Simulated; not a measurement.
**BF2HO: molecular dynamics**

The plan is to follow the molecule's vibrations and see whether its bonds hold. The start is relaxed first. Runs: 100 steps of 0.5 fs at constant energy (fourth-order Milne integrator), with velocities drawn for 50 K; 100 steps of 1 fs under a Langevin thermostat at 3000 K; 100 steps of 0.5 fs at constant energy, with velocities drawn for 300 K. SMILES of the start: OB(F)F.

Method: RKS PBE/STO-3G.

## (1) The structure to begin with

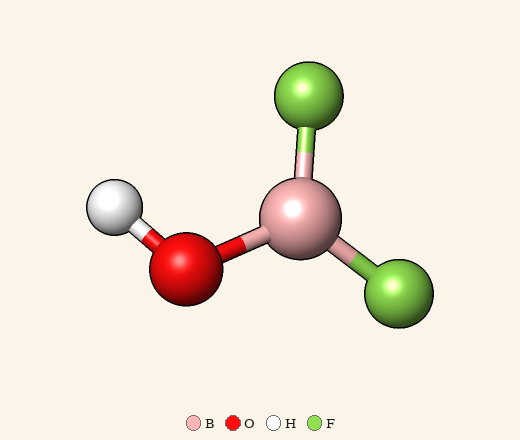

The starting structure, seen from a chosen angle (boron pink, oxygen red, hydrogen white, fluorine green).

As a file:

```xyz
5

B     0.0000    0.0000    0.0000
O     0.0000    0.0000    1.4100
H    -0.9095   -0.2814    1.7471
F     1.1431    0.0000   -0.6600
F    -1.1431    0.0000   -0.6600
```

## (2) Relaxing the start

input.yaml

```yaml
crystal:
  periodic: [false, false, false]
  atoms:
    - { symbol: B, position_ang: [0.0, 0.0, 0.0] }
    - { symbol: O, position_ang: [0.0, 0.0, 1.41] }
    - { symbol: H, position_ang: [-0.9095, -0.2814, 1.7471] }
    - { symbol: F, position_ang: [1.1431, 0.0, -0.66] }
    - { symbol: F, position_ang: [-1.1431, 0.0, -0.66] }
basis:
  gaussian: { orbitals: STO-3G }
hamiltonian:
  xc: pbe
relax:
  f_tol: 0.02
  max_steps: 40
```

Run with:

```sh
> dft run input.yaml --threads 1 --pin off --max-ram 2048MiB --backend cpu --events-out ev --progress --plain --runs-dir out
```

Standard output, shortened:

```text
Warning: RAYON_NUM_THREADS=1 ignored (pool sized by the plan → 1); use --threads N
[...]
Functional definition: PBE
[...]
319 factors; integrals over basis functions are off by at most 1.2e-5 eV
[...]
mean field -8053.19740455 eV, -295.9495459639 hartree, gradient 5.9e-5 eV, S^2 0.000000; 0 other end points of the search recorded, 0 dependent functions left out
[...]
reference -8053.19741795 eV, -295.9495464563 hartree; 16, 16 occupied and 5, 5 virtual orbitals, 319 factors
relax step   1: F+E_penalty+E_count = -8053.19740455 eV  Δ(F+E_penalty+E_count) = +0.000e0 eV  max|allowed force component| = 1.536e0 eV/Å  Δτ_max = 0.0000 Å  (19 SCF iters, accepted)
[...]
relax step   6: F+E_penalty+E_count = -8053.30576492 eV  Δ(F+E_penalty+E_count) = -7.971e-5 eV  max|allowed force component| = 2.286e-2 eV/Å  Δτ_max = 0.0022 Å  (20 SCF iters, accepted)
[...]
relax step   7: F+E_penalty+E_count = -8053.30583013 eV  Δ(F+E_penalty+E_count) = -6.521e-5 eV  max|allowed force component| = 5.224e-3 eV/Å  Δτ_max = 0.0040 Å  (20 SCF iters, accepted)
319 factors; integrals over basis functions are off by at most 1.2e-5 eV
[...]
mean field -8053.30583013 eV, -295.9535305305 hartree, gradient 1.3e-5 eV, S^2 0.000000; 1 other end points of the search recorded, 0 dependent functions left out
[...]
reference -8053.30584335 eV, -295.9535310164 hartree; 16, 16 occupied and 5, 5 virtual orbitals, 319 factors
Total energy: -8053.30584335 eV, -295.9535310164 hartree
Atom 0 at    -0.006391    -0.026353     0.010981 Å, force    -0.005224    -0.000227    -0.000107 eV/Å
Atom 1 at     0.046106    -0.113962     1.412157 Å, force    -0.000531    -0.000004    -0.000119 eV/Å
Atom 2 at    -0.932152    -0.173569     1.725010 Å, force     0.001007     0.000115    -0.001184 eV/Å
Atom 3 at     1.157815     0.062973    -0.648462 Å, force     0.003763     0.000203    -0.000688 eV/Å
Atom 4 at    -1.174877    -0.030490    -0.662586 Å, force     0.000985    -0.000086     0.002097 eV/Å
Dipole moment:    -0.258183    -0.015288     0.075655 e Å
```

Wall time 7 s (1 thread of Arm Neoverse V2, shared host); peak memory 0.11 GiB.

Relaxation path:

```csv
step,energy from step 1 (eV),largest force component (eV/Å)
1,0.0000,1.5356
2,-0.0796,0.6494
3x,-0.0432,1.0691
4,-0.1079,0.1399
5,-0.1083,0.0319
6,-0.1084,0.0229
7,-0.1084,0.0052
```

Step 1 is the start. 1 step was tried and not accepted (marked x).

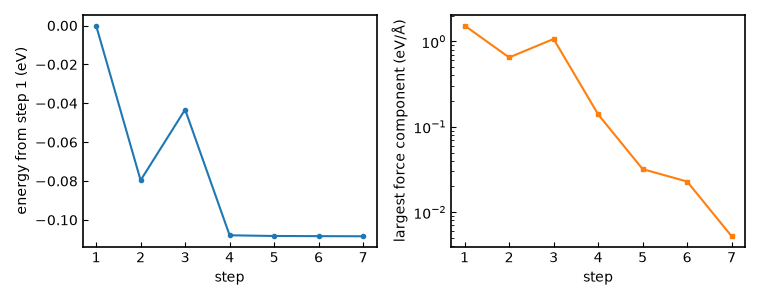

Energy and largest force along the relaxation.

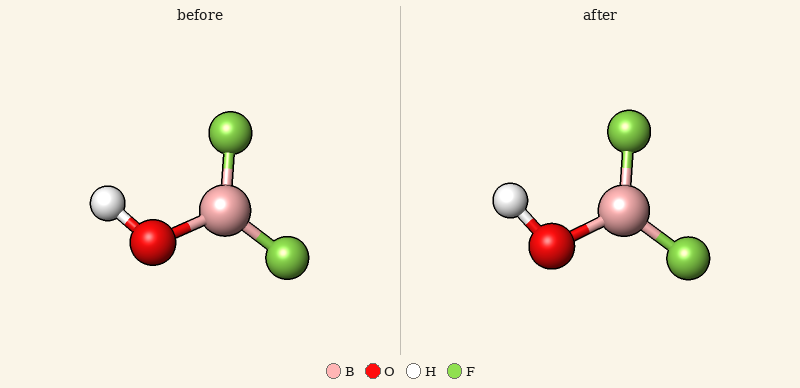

Before and after, at one scale.

After: Bond lengths: B1–O2 1.405 Å, O2–H3 1.029 Å, B1–F4 1.341 Å, B1–F5 1.349 Å. Angles: B1–O2–H3 105.7°, O2–B1–F4 117.5°, O2–B1–F5 122.0°, F4–B1–F5 120.4°.

## (3) Run 1

100 steps of 0.5 fs at constant energy (fourth-order milne integrator), with velocities drawn for 50 K, from the relaxed start.

input.yaml

```yaml
crystal:
  periodic: [false, false, false]
  atoms:
    - { symbol: B, position_ang: [-0.006391, -0.026353, 0.010981] }
    - { symbol: O, position_ang: [0.046106, -0.113962, 1.412157] }
    - { symbol: H, position_ang: [-0.932152, -0.173569, 1.72501] }
    - { symbol: F, position_ang: [1.157815, 0.062973, -0.648462] }
    - { symbol: F, position_ang: [-1.174877, -0.03049, -0.662586] }
basis:
  gaussian: { orbitals: STO-3G }
hamiltonian:
  xc: pbe
md:
  timestep: 0.5
  n_steps: 100
  ensemble: nve_milne
  temperature: 50.0
  initial_velocities: maxwell_boltzmann
  seed: 341225
```

Run with:

```sh
> dft run input.yaml --threads 1 --pin off --max-ram 2048MiB --backend cpu --events-out ev --progress --plain --runs-dir out
```

Standard output, shortened:

```text
Warning: RAYON_NUM_THREADS=1 ignored (pool sized by the plan → 1); use --threads N
[...]
[... 1 set-up line as earlier in the session ...]
[...]
317 factors; integrals over basis functions are off by at most 1.2e-5 eV
[...]
mean field -8053.30582822 eV, -295.9535304602 hartree, gradient 6.4e-5 eV, S^2 0.000000; 0 other end points of the search recorded, 0 dependent functions left out
[...]
reference -8053.30584150 eV, -295.9535309483 hartree; 16, 16 occupied and 5, 5 virtual orbitals, 317 factors
md step     0: t =     0.00 fs  T =    50.0 K  F+E_penalty+E_count = -8053.30582822 eV  E_kin = 0.019389 eV  conserved = -8053.28643922 eV  (22 SCF iters)
[...]
md step    12: t =     6.00 fs  T =    14.3 K  F+E_penalty+E_count = -8053.29197207 eV  E_kin = 0.005533 eV  conserved = -8053.28643919 eV  (20 SCF iters)
[...]
md step    24: t =    12.00 fs  T =    25.4 K  F+E_penalty+E_count = -8053.29628532 eV  E_kin = 0.009847 eV  conserved = -8053.28643877 eV  (20 SCF iters)
[...]
md step    36: t =    18.00 fs  T =    17.1 K  F+E_penalty+E_count = -8053.29307714 eV  E_kin = 0.006637 eV  conserved = -8053.28643975 eV  (20 SCF iters)
[...]
md step    48: t =    24.00 fs  T =    23.1 K  F+E_penalty+E_count = -8053.29538968 eV  E_kin = 0.008950 eV  conserved = -8053.28643952 eV  (21 SCF iters)
md step    49: t =    24.50 fs  T =    19.7 K  F+E_penalty+E_count = -8053.29406347 eV  E_kin = 0.007624 eV  conserved = -8053.28643937 eV  (21 SCF iters)
md step    50: t =    25.00 fs  T =    17.1 K  F+E_penalty+E_count = -8053.29307148 eV  E_kin = 0.006632 eV  conserved = -8053.28643929 eV  (21 SCF iters)
```

## (4) The output, continued: dynamics from the start

Output, continued, shortened:

```text
md step    51: t =    25.50 fs  T =    15.7 K  F+E_penalty+E_count = -8053.29253862 eV  E_kin = 0.006099 eV  conserved = -8053.28643952 eV  (20 SCF iters)
[...]
md step    63: t =    31.50 fs  T =    45.8 K  F+E_penalty+E_count = -8053.30421803 eV  E_kin = 0.017779 eV  conserved = -8053.28643861 eV  (20 SCF iters)
[...]
md step    75: t =    37.50 fs  T =    10.4 K  F+E_penalty+E_count = -8053.29045496 eV  E_kin = 0.004015 eV  conserved = -8053.28643958 eV  (20 SCF iters)
[...]
md step    87: t =    43.50 fs  T =    25.7 K  F+E_penalty+E_count = -8053.29638933 eV  E_kin = 0.009950 eV  conserved = -8053.28643978 eV  (20 SCF iters)
[...]
md step    99: t =    49.50 fs  T =    27.1 K  F+E_penalty+E_count = -8053.29694083 eV  E_kin = 0.010502 eV  conserved = -8053.28643897 eV  (20 SCF iters)
[...]
md step   100: t =    50.00 fs  T =    32.4 K  F+E_penalty+E_count = -8053.29899242 eV  E_kin = 0.012553 eV  conserved = -8053.28643968 eV  (21 SCF iters)
Total energy: -8053.29900575 eV, -295.9532797392 hartree
Atom 0 at     0.003553    -0.010024     0.013093 Å, force    -0.736053    -0.263287     0.109385 eV/Å
Atom 1 at     0.039445    -0.117939     1.414396 Å, force     0.174716     0.079096    -0.001306 eV/Å
Atom 2 at    -0.938785    -0.173279     1.727822 Å, force     0.005784     0.008260    -0.096053 eV/Å
Atom 3 at     1.154746     0.060484    -0.653816 Å, force     0.383350     0.092329    -0.095219 eV/Å
Atom 4 at    -1.171504    -0.033959    -0.660469 Å, force     0.172203     0.083601     0.083193 eV/Å
Dipole moment:    -0.246746    -0.006238     0.076123 e Å
```

Wall time 60 s (1 thread of Arm Neoverse V2, shared host); peak memory 0.072 GiB.

## (5) What the atoms did

One step in 4; energies are changes from step 0:

| time (fs) | T (K) | potential energy change (meV/atom) | total energy change (meV/atom) |
| --- | --- | --- | --- |
| 0.0 | 50 | 0.0 | 0.00 |
| 2.0 | 39 | 0.9 | 0.00 |
| 4.0 | 20 | 2.4 | 0.00 |
| 6.0 | 14 | 2.8 | 0.00 |
| 8.0 | 26 | 1.8 | 0.00 |
| 10.0 | 35 | 1.1 | 0.00 |
| 12.0 | 25 | 1.9 | 0.00 |
| 14.0 | 7 | 3.3 | 0.00 |
| 16.0 | 2 | 3.7 | 0.00 |
| 18.0 | 17 | 2.6 | 0.00 |
| 20.0 | 35 | 1.2 | 0.00 |
| 22.0 | 37 | 1.0 | 0.00 |
| 24.0 | 23 | 2.1 | 0.00 |
| 26.0 | 16 | 2.7 | 0.00 |
| 28.0 | 27 | 1.8 | 0.00 |
| 30.0 | 43 | 0.5 | 0.00 |
| 32.0 | 44 | 0.5 | 0.00 |
| 34.0 | 25 | 1.9 | 0.00 |
| 36.0 | 10 | 3.1 | 0.00 |
| 38.0 | 13 | 2.9 | 0.00 |
| 40.0 | 28 | 1.7 | 0.00 |
| 42.0 | 34 | 1.2 | 0.00 |
| 44.0 | 22 | 2.2 | 0.00 |
| 46.0 | 8 | 3.3 | 0.00 |
| 48.0 | 12 | 2.9 | 0.00 |
| 50.0 | 32 | 1.4 | 0.00 |

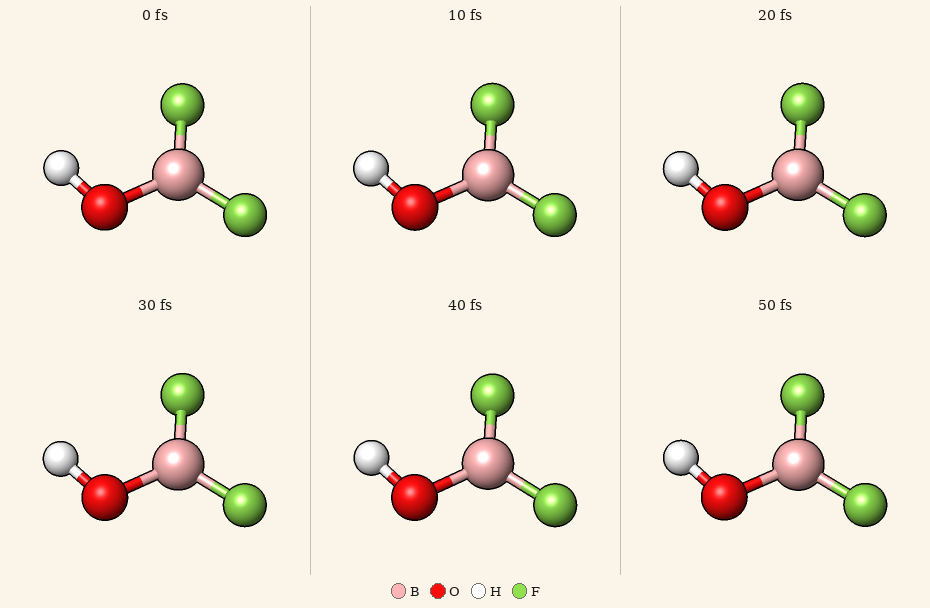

Six frames of the run, seen from a chosen angle. Sticks join atoms within a bonding distance in each frame.

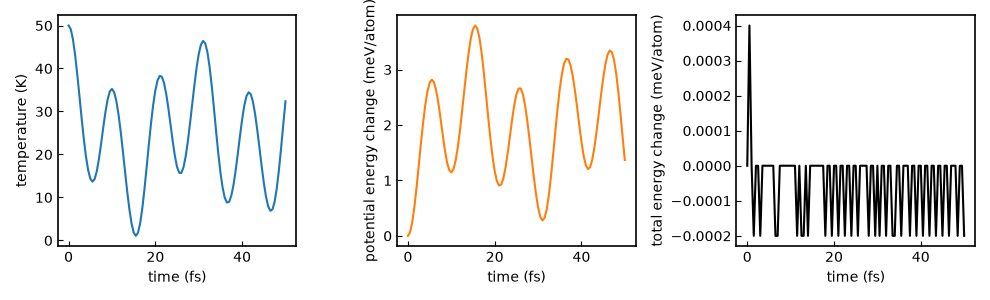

Traces against time; each panel has its own scale.

## (6) Frames from the trajectory

Extended XYZ, with forces in eV/Å:

```xyz
5
time_fs=6.0 T=14 dE=0.0139
B     0.004   -0.042    0.006   -1.239    0.158    0.369
O     0.048   -0.110    1.411    0.245   -0.055   -0.076
H    -0.920   -0.172    1.741   -0.136   -0.007   -0.084
F     1.154    0.066   -0.642    0.681   -0.015   -0.410
F    -1.179   -0.027   -0.665    0.450   -0.080    0.201
5
time_fs=12.5 T=21 dE=0.0113
B    -0.017   -0.053    0.010    0.769    0.415   -0.201
O     0.054   -0.108    1.408   -0.283   -0.134    0.149
H    -0.925   -0.172    1.727    0.104   -0.002    0.052
F     1.160    0.068   -0.642   -0.380   -0.156    0.090
F    -1.177   -0.025   -0.665   -0.211   -0.123   -0.090
5
time_fs=19.0 T=27 dE=0.0088
B    -0.018   -0.049    0.009    0.688    0.352   -0.108
O     0.055   -0.109    1.409   -0.221   -0.113    0.091
H    -0.921   -0.173    1.735    0.063   -0.001    0.024
F     1.160    0.067   -0.641   -0.358   -0.132    0.066
F    -1.179   -0.026   -0.666   -0.172   -0.106   -0.073
5
time_fs=25.0 T=17 dE=0.0128
B     0.001   -0.034    0.006   -1.169    0.048    0.388
O     0.052   -0.112    1.410    0.256   -0.021   -0.117
H    -0.912   -0.176    1.753   -0.169   -0.002   -0.105
F     1.155    0.064   -0.640    0.595    0.015   -0.400
F    -1.182   -0.029   -0.668    0.487   -0.040    0.234
5
time_fs=31.0 T=46 dE=0.0014
B    -0.009   -0.018    0.011   -0.063   -0.127   -0.063
O     0.052   -0.115    1.411   -0.130    0.026    0.054
H    -0.925   -0.177    1.734    0.073    0.010   -0.034
F     1.158    0.061   -0.644    0.002    0.048   -0.052
F    -1.178   -0.032   -0.667    0.118    0.042    0.095
5
time_fs=37.5 T=10 dE=0.0154
B    -0.020   -0.004    0.016    1.196   -0.262   -0.333
O     0.050   -0.119    1.412   -0.304    0.082    0.073
H    -0.935   -0.177    1.712    0.105    0.000    0.122
F     1.160    0.059   -0.650   -0.575    0.084    0.295
F    -1.172   -0.035   -0.664   -0.422    0.096   -0.158
5
time_fs=44.0 T=22 dE=0.0110
B     0.002   -0.001    0.011   -0.801   -0.411    0.277
O     0.043   -0.120    1.414    0.274    0.131   -0.140
H    -0.931   -0.177    1.732   -0.132    0.007   -0.058
F     1.154    0.058   -0.651    0.460    0.143   -0.182
F    -1.173   -0.036   -0.663    0.200    0.130    0.103
5
time_fs=50.0 T=32 dE=0.0068
B     0.004   -0.010    0.013   -0.736   -0.263    0.109
O     0.039   -0.118    1.414    0.175    0.079   -0.001
H    -0.939   -0.173    1.728    0.006    0.008   -0.096
F     1.155    0.060   -0.654    0.383    0.092   -0.095
F    -1.171   -0.034   -0.660    0.172    0.084    0.083
```

Reading of run 1. The temperature starts at 50 K and averages 24 K in the second half, where it ranges from 7 to 46 K; a mean near half the start is what vibrations about a minimum give, since they share energy equally between motion and strain. The total energy strays from its start by at most 0.00 meV/atom, under 0.1 % of the mean kinetic energy, so a step of 0.5 fs is short enough over this time. No bond forms or breaks.

## (7) Run 2

100 steps of 1 fs under a Langevin thermostat at 3000 K, from the relaxed start.

input.yaml, as its differences from that of step 3:

```diff
@@ -13,7 +13,8 @@
 md:
-  timestep: 0.5
+  timestep: 1.0
   n_steps: 100
-  ensemble: nve_milne
-  temperature: 50.0
+  ensemble: nvt_langevin
+  temperature: 3000.0
   initial_velocities: maxwell_boltzmann
-  seed: 341225
+  seed: 272000
+  friction: 0.02
```

Run with:

```sh
> dft run input.yaml --threads 1 --pin off --max-ram 2048MiB --backend cpu --events-out ev --progress --plain --runs-dir out
```

Standard output, shortened:

```text
Warning: RAYON_NUM_THREADS=1 ignored (pool sized by the plan → 1); use --threads N
[...]
[... 1 set-up line as earlier in the session ...]
[...]
317 factors; integrals over basis functions are off by at most 1.2e-5 eV
[...]
mean field -8053.30582822 eV, -295.9535304602 hartree, gradient 6.4e-5 eV, S^2 0.000000; 0 other end points of the search recorded, 0 dependent functions left out
[...]
reference -8053.30584150 eV, -295.9535309483 hartree; 16, 16 occupied and 5, 5 virtual orbitals, 317 factors
md step     0: t =     0.00 fs  T =  2400.0 K  F+E_penalty+E_count = -8053.30582822 eV  E_kin = 1.551120 eV  (22 SCF iters)
[...]
md step    12: t =    12.00 fs  T =  2452.7 K  F+E_penalty+E_count = -8052.65667117 eV  E_kin = 1.585207 eV  (24 SCF iters)
[...]
md step    24: t =    24.00 fs  T =  1800.5 K  F+E_penalty+E_count = -8051.56220860 eV  E_kin = 1.163676 eV  (27 SCF iters)
[...]
md step    36: t =    36.00 fs  T =  1975.6 K  F+E_penalty+E_count = -8052.09068707 eV  E_kin = 1.276854 eV  (28 SCF iters)
[...]
md step    48: t =    48.00 fs  T =  2649.6 K  F+E_penalty+E_count = -8052.43616266 eV  E_kin = 1.712450 eV  (25 SCF iters)
md step    49: t =    49.00 fs  T =  1885.9 K  F+E_penalty+E_count = -8051.78739356 eV  E_kin = 1.218832 eV  (24 SCF iters)
md step    50: t =    50.00 fs  T =  2245.7 K  F+E_penalty+E_count = -8052.01093669 eV  E_kin = 1.451374 eV  (25 SCF iters)
```

## (8) The log goes on: dynamics from the start

The log, continued, shortened:

```text
md step    51: t =    51.00 fs  T =  2944.0 K  F+E_penalty+E_count = -8052.40017392 eV  E_kin = 1.902684 eV  (25 SCF iters)
[...]
md step    63: t =    63.00 fs  T =  2346.2 K  F+E_penalty+E_count = -8051.72832711 eV  E_kin = 1.516328 eV  (28 SCF iters)
[...]
md step    75: t =    75.00 fs  T =  3015.7 K  F+E_penalty+E_count = -8051.60529942 eV  E_kin = 1.949067 eV  (27 SCF iters)
[...]
md step    87: t =    87.00 fs  T =  3378.2 K  F+E_penalty+E_count = -8051.96793240 eV  E_kin = 2.183312 eV  (24 SCF iters)
[...]
md step    99: t =    99.00 fs  T =  3836.0 K  F+E_penalty+E_count = -8052.41557171 eV  E_kin = 2.479192 eV  (27 SCF iters)
[...]
md step   100: t =   100.00 fs  T =  3138.2 K  F+E_penalty+E_count = -8052.26682175 eV  E_kin = 2.028201 eV  (22 SCF iters)
Total energy: -8052.26683467 eV, -295.9153481515 hartree
Atom 0 at    -0.548202     0.560160     0.289939 Å, force    -6.311074    -1.800607     2.844346 eV/Å
Atom 1 at    -0.403122     1.074347     1.634179 Å, force    -0.064790    -2.884290     1.276543 eV/Å
Atom 2 at    -0.767797     0.294402     2.362550 Å, force     0.822618     2.259671    -2.546172 eV/Å
Atom 3 at    -0.070813     1.262487    -0.678967 Å, force     1.499922     0.936300    -2.040399 eV/Å
Atom 4 at    -1.804328    -0.214382     0.048340 Å, force     4.053325     1.488927     0.465682 eV/Å
Dipole moment:     0.050362    -0.175940     0.127602 e Å
```

Wall time 64 s (1 thread of Arm Neoverse V2, shared host); peak memory 0.072 GiB.

## (9) What the atoms did

One step in 4; energies are changes from step 0:

| time (fs) | T (K) | potential energy change (meV/atom) |
| --- | --- | --- |
| 0.0 | 2400 | 0.0 |
| 4.0 | 1816 | 159.5 |
| 8.0 | 1549 | 250.9 |
| 12.0 | 2453 | 129.8 |
| 16.0 | 1398 | 259.7 |
| 20.0 | 1613 | 203.7 |
| 24.0 | 1801 | 348.7 |
| 28.0 | 2800 | 254.2 |
| 32.0 | 4521 | 75.0 |
| 36.0 | 1976 | 243.0 |
| 40.0 | 1913 | 205.4 |
| 44.0 | 2864 | 78.0 |
| 48.0 | 2650 | 173.9 |
| 52.0 | 2800 | 200.8 |
| 56.0 | 3483 | 130.4 |
| 60.0 | 2907 | 239.2 |
| 64.0 | 2246 | 320.9 |
| 68.0 | 4276 | 201.9 |
| 72.0 | 3525 | 260.6 |
| 76.0 | 2542 | 355.5 |
| 80.0 | 2650 | 385.2 |
| 84.0 | 4017 | 285.9 |
| 88.0 | 3631 | 271.4 |
| 92.0 | 3674 | 296.1 |
| 96.0 | 4725 | 177.7 |
| 100.0 | 3138 | 207.8 |

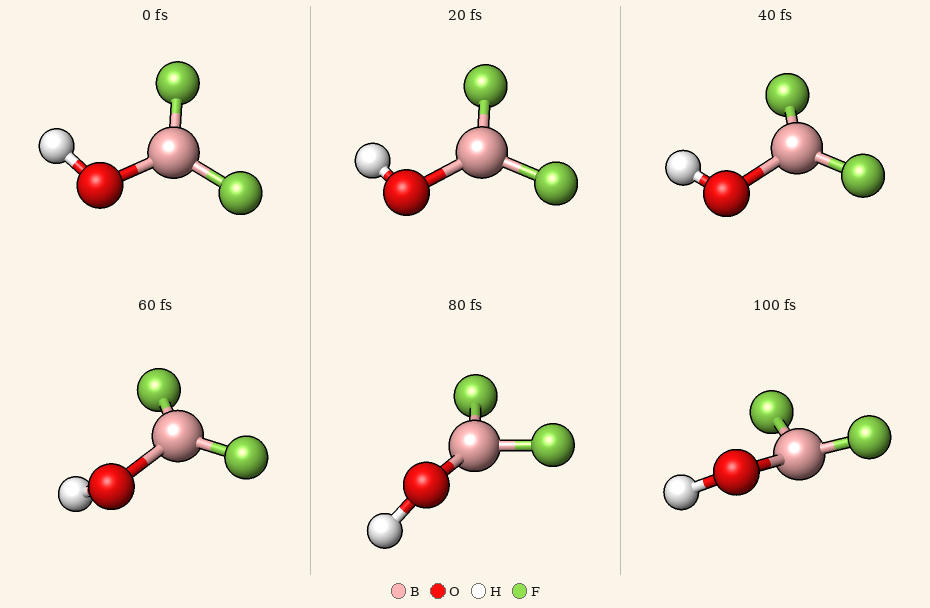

Six frames of the run, seen from a chosen angle. Sticks join atoms within a bonding distance in each frame.

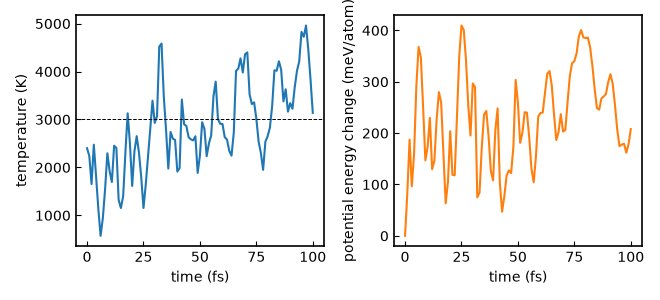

Traces against time; each panel has its own scale. The dashed line is the set temperature.

(Part 1 of 2 ends here.)
